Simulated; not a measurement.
# Phonon calculation, with input and output: Al2GaSb3

Al2GaSb3 (P3m1, 12 atoms in the cell), computed with DFT PBE, scalar-relativistic, plane waves, PAW.

The structure was made by a generator, so it may or may not be a known phase. The run did not end well. Figures and captions count atoms from 1; the log counts them from 0 in places.

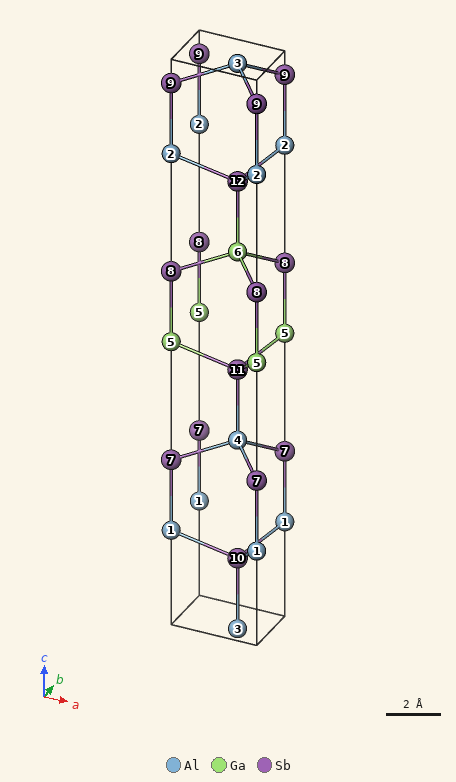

The input geometry (ball-and-stick view of the cell of the calculation, seen slightly off an axis; atoms are numbered from 1 in the order of the input). An atom can appear more than once, as a periodic image.

## Input
```yaml
crystal:
  lattice:
    - [4.3855832626, 0.0, 0.0]
    - [-2.1927916313, 3.7980265158, 0.0]
    - [0.0, 0.0, 21.6723265543]
  atoms:
    - { symbol: Al, position: [0.0, 0.0, 0.1668635667] }
    - { symbol: Al, position: [0.0, 0.0, 0.8331476104] }
    - { symbol: Al, position: [0.6666666667, 0.3333333333, 6.29787e-05] }
    - { symbol: Al, position: [0.6666666667, 0.3333333333, 0.3335981334] }
    - { symbol: Ga, position: [0.0, 0.0, 0.5004986273] }
    - { symbol: Ga, position: [0.6666666667, 0.3333333333, 0.6667685444] }
    - { symbol: Sb, position: [0.0, 0.0, 0.2916170967] }
    - { symbol: Sb, position: [0.0, 0.0, 0.6250033009] }
    - { symbol: Sb, position: [0.0, 0.0, 0.9579929884] }
    - { symbol: Sb, position: [0.6666666667, 0.3333333333, 0.1248177337] }
    - { symbol: Sb, position: [0.6666666667, 0.3333333333, 0.4584578204] }
    - { symbol: Sb, position: [0.6666666667, 0.3333333333, 0.791371599] }
basis:
  ecutwfc: 420
kpoints:
  mp_grid: { grid: [12, 12, 2] }
hamiltonian:
  xc: pbe
scf:
  occupations: { method: fixed }
output:
  eigenvalues: true
phonons:
  method: dfpt
  dielectric: true
  rigid_motions: translations
```

Run on 4 threads of Intel Xeon (Granite Rapids), 192 GiB of memory available, shared host.

Run as:
```bash
dft run input.yaml --threads 4 --pin off --max-ram 8192MiB --backend cpu --events-out ev --progress --plain --runs-dir out
```

## Output
```
Engine: dft, x86_64-unknown-linux-gnu
Pseudopotentials: kind: paw
Pseudopotential: Al, paw, valence charge 3, recommended cutoff 420 eV (normal), Al.paw
Pseudopotential: Ga, paw, valence charge 13, recommended cutoff 420 eV (normal), Ga.paw
Pseudopotential: Sb, paw, valence charge 15, recommended cutoff 420 eV (normal), Sb.paw
Functional definition: PBE
  parameter kappa = 0.804
  parameter beta = 0.06672455060314922
  exchange = pbe_x(kappa = kappa, mu = beta*pi^2/3)
  correlation = pbe_c(beta = beta)
Crystal: 12 atoms, lattice volume = 360.986 Å³
Basis set: ecut = 420 eV, 7099 PW (Γ), exchange–correlation on 60×60×300 points (8 copies of the dense FFT grid, shifted against one another)
Bands: 77, of which v1, the nominal top of the filled ones, is band 64 counted from 1 (63 counted from 0)
Symmetry: 6 space group operations
k-points: 86 of 288 (irreducible under 2 space group operations, time reversal used)
Non-local potential: Al, projectors of the file, l = 0: 2, l = 1: 2, l = 2: 1
Non-local potential: Ga, projectors of the file, l = 0: 2, l = 1: 2, l = 2: 3, l = 3: 1
Non-local potential: Sb, projectors of the file, l = 0: 2, l = 1: 2, l = 2: 2, l = 3: 2
PAW form: soft (Blöchl's): semilocal exchange-correlation on the pseudo side does not see the compensation charge
PAW one-centre angular grid: Al, 110 points (default); XC on 64 Gauss nodes
PAW one-centre angular grid: Ga, 590 points (default); XC on 64 Gauss nodes
PAW one-centre angular grid: Sb, 590 points (default); XC on 64 Gauss nodes
Initial density: superposition of atomic densities (neutral atoms: chi_scale 0, normalization atom), corrected by the library's trained network
Initial wavefunctions: pseudopotential atomic-orbital guess
Functional: x = pbe(κ = 0.804, μ = 0.2195149727645171), c = pbe(β = 0.06672455060314922)
SCF iter   1: F=—  HF=-48624.921721 eV  |F-HF|=—  |Δ(HF+E_count)|=         —  Δρ=1.34e-3  dr2=2.79e-2  ethr=1.77e-3  ⟨swp⟩=5.1  Hψ=21608  notcnv=0  defer=813
preconditioner: auto → Resta (q_TF=auto, 2.295 Å⁻¹)  ε∞=3.4  [insulator: Δε(μ)=0.381 eV  Ē_g=10.333 eV  n_scr=80 (ndim 8)  ℏωp=16.1 eV  f_vac=0.046  ε∞_Penn≈3.4]
SCF iter   2: F=—  HF=-48624.913644 eV  |F-HF|=—  |Δ(HF+E_count)|=   8.08e-3  Δρ=8.27e-4  dr2=6.97e-3  ethr=2.18e-5  ⟨swp⟩=2.9  Hψ=11005  notcnv=0  defer=946
SCF iter   3: F=—  HF=-48624.913342 eV  |F-HF|=—  |Δ(HF+E_count)|=   3.02e-4  Δρ=4.50e-4  dr2=2.09e-3  ethr=5.45e-6  ⟨swp⟩=2.7  Hψ=7142  notcnv=0  defer=946
SCF iter   4: F=—  HF=-48624.913637 eV  |F-HF|=—  |Δ(HF+E_count)|=   2.95e-4  Δρ=1.66e-4  dr2=3.32e-4  ethr=1.64e-6  ⟨swp⟩=2.1  Hψ=8281  notcnv=0  defer=946
SCF iter   5: F=—  HF=-48624.913614 eV  |F-HF|=—  |Δ(HF+E_count)|=   2.31e-5  Δρ=8.18e-5  dr2=5.43e-5  ethr=2.59e-7  ⟨swp⟩=2.0  Hψ=8843  notcnv=0  defer=807
SCF iter   6: F=—  HF=-48624.913645 eV  |F-HF|=—  |Δ(HF+E_count)|=   3.09e-5  Δρ=4.96e-5  dr2=5.17e-5  ethr=4.25e-8  ⟨swp⟩=2.0  Hψ=11540  notcnv=0  defer=646
SCF iter   7: F=—  HF=-48624.913642 eV  |F-HF|=—  |Δ(HF+E_count)|=   3.27e-6  Δρ=1.98e-5  dr2=1.85e-6  ethr=4.04e-8  ⟨swp⟩=2.0  Hψ=6972  notcnv=0  defer=599
SCF iter   8: F=—  HF=-48624.913722 eV  |F-HF|=—  |Δ(HF+E_count)|=   8.01e-5  Δρ=7.66e-6  dr2=4.15e-7  ethr=1.44e-9  ⟨swp⟩=2.0  Hψ=12113  notcnv=0  defer=593
SCF iter   9: F=—  HF=-48624.913722 eV  |F-HF|=—  |Δ(HF+E_count)|=   1.79e-7  Δρ=4.13e-6  dr2=6.05e-8  ethr=3.24e-10  ⟨swp⟩=2.0  Hψ=8960  notcnv=0  defer=593
SCF iter  10: F=—  HF=-48624.913722 eV  |F-HF|=—  |Δ(HF+E_count)|=   3.67e-9  Δρ=9.03e-7  dr2=5.03e-9  ethr=4.72e-11  ⟨swp⟩=3.0  Hψ=11524  notcnv=0  defer=593
SCF iter  11: F=—  HF=-48624.913722 eV  |F-HF|=—  |Δ(HF+E_count)|=   1.28e-8  Δρ=3.53e-7  dr2=2.14e-9  ethr=3.93e-12  ⟨swp⟩=2.0  Hψ=9077  notcnv=0  defer=593
SCF iter  12: F=—  HF=-48624.913722 eV  |F-HF|=—  |Δ(HF+E_count)|=   1.54e-9  Δρ=1.73e-7  dr2=4.26e-10  ethr=1.68e-12  ⟨swp⟩=2.0  Hψ=7768  notcnv=0  defer=593
SCF iter  13: F=—  HF=-48624.913722 eV  |F-HF|=—  |Δ(HF+E_count)|=  4.44e-10  Δρ=9.22e-8  dr2=2.26e-10  ethr=1.00e-12  ⟨swp⟩=16.9  Hψ=43559  notcnv=0
SCF iter  14: F=-48624.913722 eV  HF=-48624.913722 eV  |F-HF|=0.00e0  |Δ(HF+E_count)|=  2.91e-11  Δρ=3.15e-8  dr2=6.15e-12  ethr=1.00e-12  ⟨swp⟩=5.2  Hψ=29450  notcnv=0
SCF 1 converged in 14 iterations: F = -48624.913722 eV  dr2 = 6.15e-12
  greatest PAW one-centre occupation: 0.995 electrons in one spin orbital (limit 2), on the Sb atom at site 7 (counted from 0), in its partial waves of l = 2
```

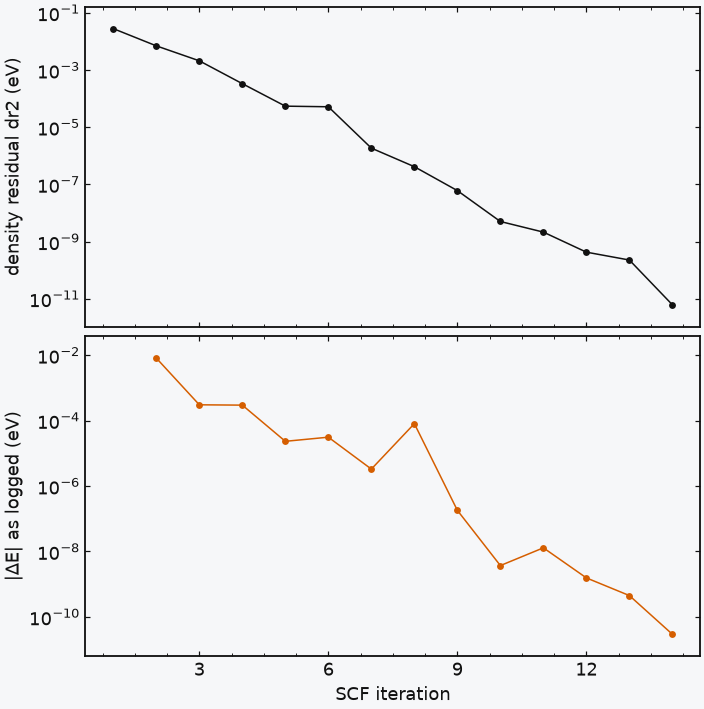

Convergence of the self-consistent field: density residual dr2 and size of the energy change against the SCF iteration. The run ended after 14 iterations.

```
DFPT response loops at Γ: preconditioner auto → Resta (q_TF=auto, 2.295 Å⁻¹)  ε∞=12.3 (no band partly filled); β = 1.00, the filter's whole step (`scf.mixing.beta` (0.50) is not read by the response loops at its default; to damp them type it under 1.00, their step now; it binds the ground state too); Broyden in place of MSR1
the run's response loops start from zero, take more passes and end by a threshold: the memory limit or budget leaves too little room for the subspace of the ground state's own states beside the solves, or none could be made (phonons.method)
```

## Outcome

- outcome: stopped at the time limit
- space group (tolerance 0.01 Å): P3m1 (156)
- wall time: 13 min (CPU time 51 min)
- peak memory: 7.7 GiB

The run was cut off by its time limit, so the output is incomplete.
